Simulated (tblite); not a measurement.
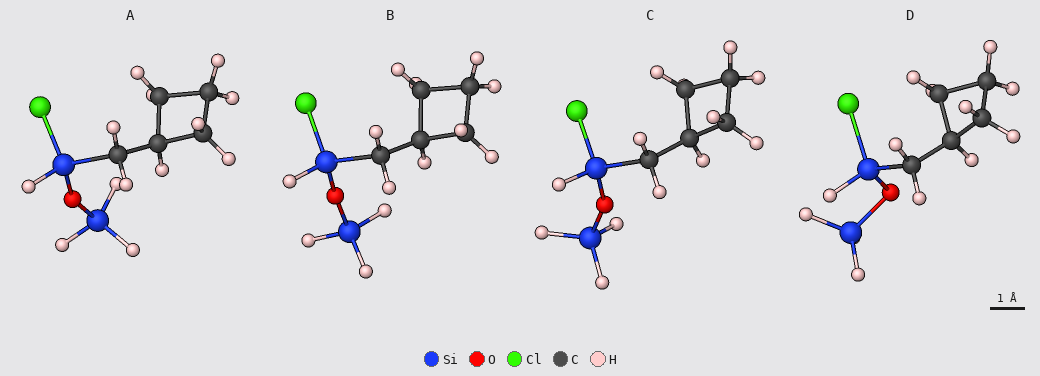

4 geometries from one relaxation of C5H13ClOSi2, in shuffled order. The picture is a ball-and-stick view, seen from a free direction.

Computed with GFN2-xTB geometry optimisation, gas phase in tblite. 

### Put them in the order of the run, from the start to the converged end.

D, C, B, A. They are steps 0, 45, 136, 212, at +165.6 kJ/mol, +7.80 kJ/mol, +2.06 kJ/mol relative to the last. After 212 geometry steps the energy has fallen by 165.6 kJ/mol. The atom that moves furthest after the best rigid fit is an H atom (2.17 Å). Largest moves by element: H 2.17 Å, O 1.44 Å, Si 0.99 Å, Cl 0.91 Å, C 0.60 Å. Among the contacts that change: Si–Si 2.745 → 3.182 Å, O–Si 1.749 → 1.627 Å, O–Si 1.731 → 1.615 Å, Cl–Si 2.097 → 2.009 Å. Bond angles that change, for instance: Si–O–Si 104.1° → 157.9°, H–C–H 115.4° → 108.7°, C–C–H 114.6° → 108.3°. Among other motions, torsion angles change about O–Si by about 180°, O–Si by about 170°.

The GFN2-xTB geometry optimisation behind this (22 atoms in its input) took 4.3 s on one thread of Arm Neoverse N1, with a peak memory of 0.18 GiB. The host was shared with other jobs.
